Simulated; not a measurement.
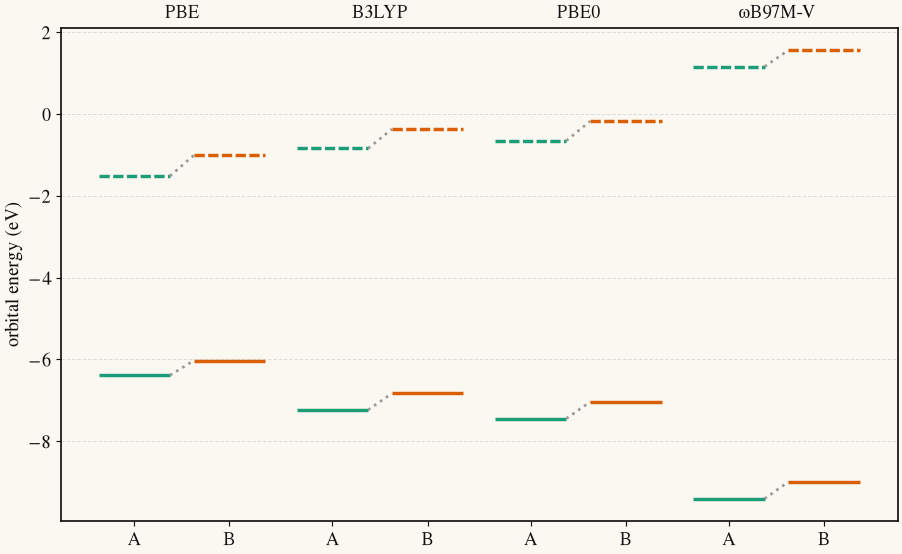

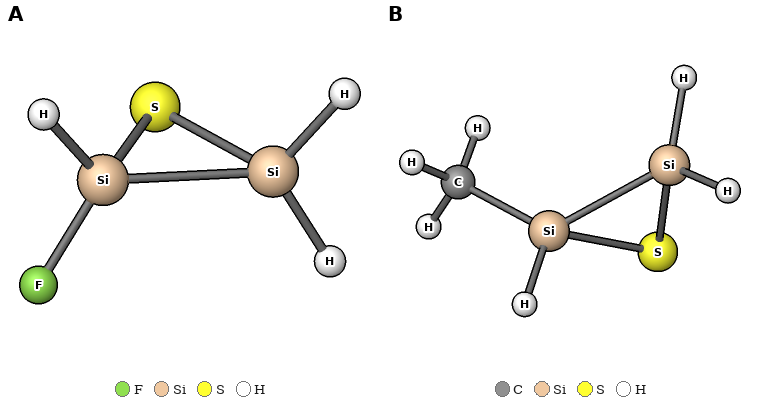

One change: A, Si₂H₃SF (SMILES F[Si@H]1[SiH2]S1), becomes B, CH₆SSi₂ (SMILES C[Si@@H]1[SiH2]S1). F on Si is replaced by CH₃. HOMO (solid) and LUMO (dashed) computed in def2-TZVPP at PBE0-D4/def2-TZVP geometries, both minima by their frequencies, gas phase. Empty levels above zero depend strongly on the basis.

Question: What does the change do to HOMO and LUMO?

Answer: PBE: the HOMO rises by 0.36 eV, the LUMO rises by 0.51 eV, and the separation goes from 4.87 to 5.02 eV. B3LYP: the HOMO rises by 0.40 eV, the LUMO rises by 0.47 eV, and the separation goes from 6.39 to 6.46 eV. PBE0: the HOMO rises by 0.41 eV, the LUMO rises by 0.48 eV, and the separation goes from 6.79 to 6.86 eV. ωB97M-V: the HOMO rises by 0.41 eV, the LUMO rises by 0.40 eV, and the separation goes from 10.56 to 10.55 eV.

Question: Do the functionals agree on the effect?

Answer: They agree on the direction for both levels; the HOMO shift lies between 0.36 and 0.41 eV and the LUMO shift between 0.40 and 0.51 eV, while the separations themselves differ by up to 5.7 eV between functionals.
